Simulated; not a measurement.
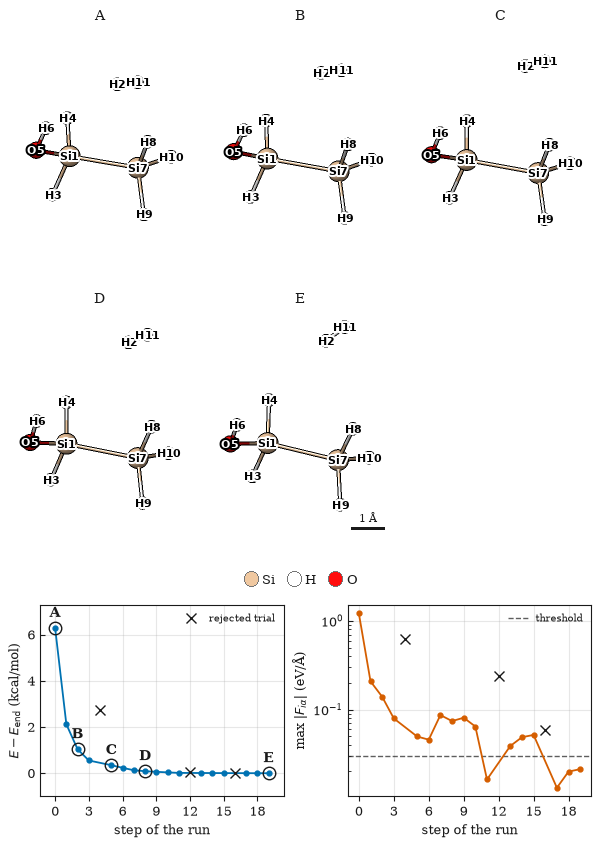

Frames of a relaxation of Si2H8O, marked on the history of the run. Style: ball-and-stick. Shown face on.

The run was meant to prepare an end point of a later path (reaction) calculation, from a guessed geometry; whether the relaxed structure still is that end point isn't judged here.

Theory: RKS PBE/6-31G*. (no spin polarisation; force threshold 0.03 eV/Å; at most 50 steps)

Describe the path.

Answer. The largest move after the best rigid fit is that of H11, 1.25 Å. By element the largest moves are H 1.25 Å, O 0.38 Å, Si 0.30 Å. Among the contacts that change: Si1–Si7 2.260 → 2.358 Å, H2–H11 0.713 → 0.752 Å, Si1–O5 1.694 → 1.688 Å, O5–H6 0.981 → 0.976 Å. Bond angles that change, for instance: O5–Si1–Si7 109.7° → 113.6°, H4–Si1–Si7 111.5° → 108.4°, Si1–Si7–H10 112.8° → 110.0°. Among other motions, groups turn about Si1–Si7 by about 20°. Over 16 accepted moves (19 points after the start) the energy falls by 6.29 kcal/mol. Largest force component: 1.2 eV/Å at the start, 0.021 eV/Å at the end. The line search rejected the trial steps at points 4, 12, 16 of the run, counted from 0. The forces were under the threshold at step 11 (counted from 0), but the run went on from there. The run took 46 s on 1 thread of Arm Neoverse V1, with other jobs on the host, peak memory 0.11 GiB. From step 0 to 2: H atoms move most (0.38 Å), energy −5.25 kcal/mol. From step 2 to 5: H11 moves most (0.30 Å), energy −0.69 kcal/mol. From step 5 to 8: H11 moves most (0.32 Å), energy −0.26 kcal/mol. From step 8 to 19: H11 moves most (0.32 Å), energy −0.09 kcal/mol.

```tsv
step	E − E(0), kcal/mol	largest force component, eV/Å	note
0	0.00	1.2116	
1	-4.17	0.2079	
2	-5.25	0.1393	
3	-5.74	0.0793	
4	-3.53	0.6189	rejected
5	-5.94	0.0496	
6	-6.05	0.0457	
7	-6.16	0.0866	
8	-6.20	0.0740	
9	-6.23	0.0808	
10	-6.25	0.0643	
11	-6.27	0.0162	
12	-6.25	0.2409	rejected
13	-6.28	0.0388	
14	-6.28	0.0487	
15	-6.28	0.0517	
16	-6.28	0.0583	rejected
17	-6.29	0.0131	
18	-6.29	0.0199	
19	-6.29	0.0213
```
